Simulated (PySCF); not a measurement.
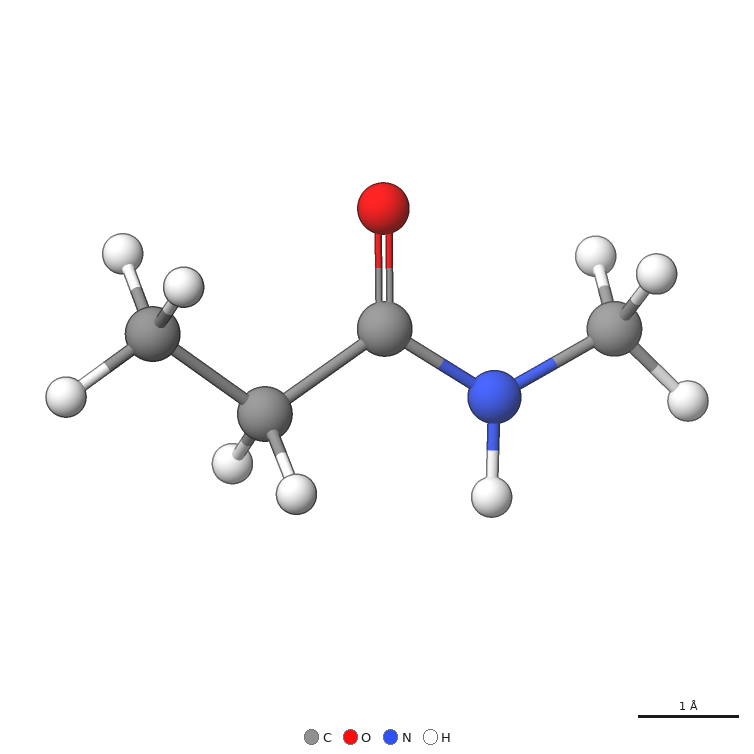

The picture shows a molecular structure as a ball-and-stick model. Multiple sticks mark multiple bonds (one Kekulé form).

The computed structure is the end point of a PBE0-D3(BJ)/def2-SVP optimisation. No frequency run is at hand to confirm it as a minimum.

Which formula does it have?

Answer. C₄H₉NO, 15 atoms: 4 carbon, 9 hydrogen, 1 nitrogen and 1 oxygen.

Count the bonded pairs by element.

Answer. 8 C–H, 2 C–C, 2 C–N, 1 C–O, 1 N–H.

What is its SMILES?

Answer. CCC(=O)NC

Name some functional groups or characteristic bonds that it holds.

Answer. Among them: amide.

More results for the same structure follow; atom numbers are the same in all pictures, views and colours differ.

Spin–spin coupling

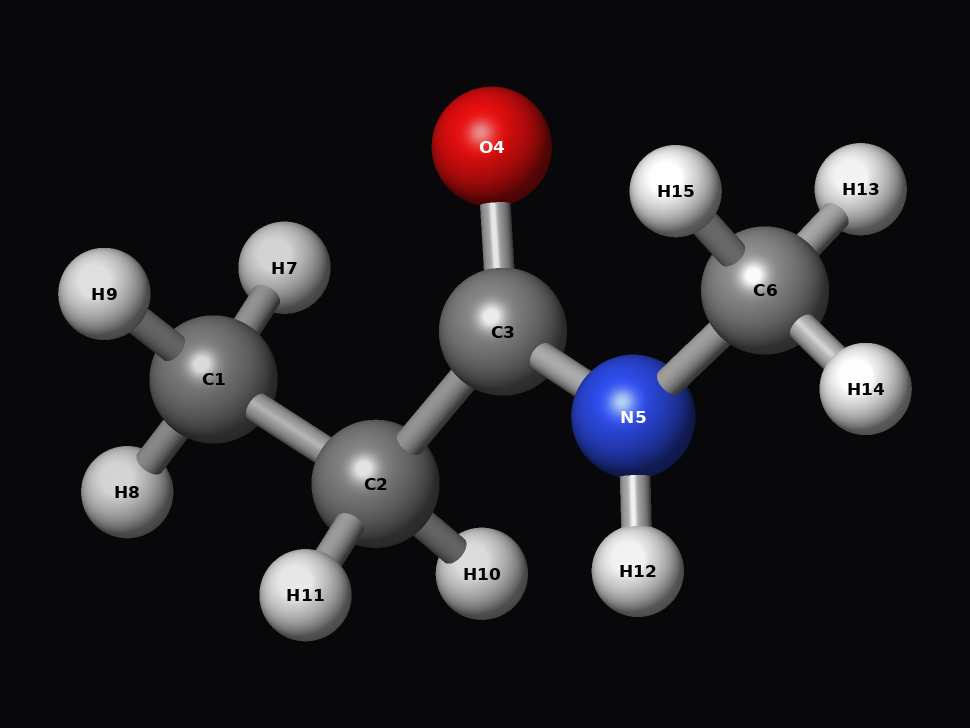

No frequency run is at hand to confirm it as a minimum. Level of theory: CAM-B3LYP/pcJ-1 indirect spin-spin coupling, non-relativistic, gas phase (PySCF 2.14.0). Isotopes: 13C, 1H, 15N, 17O.

Give the spin–spin coupling constants of these pairs, with the number of bonds between them: C3/N5, N5/C6, N5/H12, C2/N5, N5/H15, N5/H13, C1/N5.

| pair | bonds apart | J (Hz) |
| --- | --- | --- |
| C3, N5 | 1 | −17.0 |
| N5, C6 | 1 | −15.0 |
| N5, H12 | 1 | −95.4 |
| C2, N5 | 2 | −9.7 |
| N5, H15 | 2 | 0.8 |
| N5, H13 | 2 | 1.0 |
| C1, N5 | 3 | −0.7 |

Quadrupole coupling

No frequency run is at hand to confirm it as a minimum. Electric field gradients from the ground-state density, BHandHLYP/pcJ-1 (PySCF 2.14.0), non-relativistic apart from any core potentials.

Give the largest field-gradient component, the quadrupole coupling constant and the asymmetry for 17O at O4 (Q = −25.6 mb), 14N at N5 (Q = 20.44 mb), 2H at H7 (Q = 2.86 mb), 2H at H8 (Q = 2.86 mb), 2H at H9 (Q = 2.86 mb), 2H at H10 (Q = 2.86 mb).

| atom | V_zz (a.u.) | e²qQ/h (MHz) | η |
| --- | --- | --- | --- |
| O4 | −1.691 | 10.17 | 0.04 |
| N5 | −1.077 | −5.17 | 0.08 |
| H7 | 0.282 | 0.190 | 0.06 |
| H8 | 0.285 | 0.192 | 0.04 |
| H9 | 0.282 | 0.190 | 0.05 |
| H10 | 0.272 | 0.183 | 0.04 |

Electronic properties

No frequency run is at hand to confirm it as a minimum. Properties computed with CAM-B3LYP/pcJ-1, gas phase (PySCF 2.14.0).

What is the HOMO–LUMO gap?

Answer. 10.58 eV.

What is the HOMO energy (Kohn–Sham orbital)?

Answer. −8.63 eV.

Estimate the dipole moment.

Answer. 3.82 D.

Wall times with 15 atoms in the input: BHandHLYP/pcJ-1 indirect spin-spin coupling, 53 s; CAM-B3LYP/pcJ-1 indirect spin-spin coupling, 66 s; PBE0-D3(BJ)/def2-SVP geometry optimisation, 75 s. They ran on one thread (processor not recorded). The times give a sense of scale, and aren't a controlled comparison.
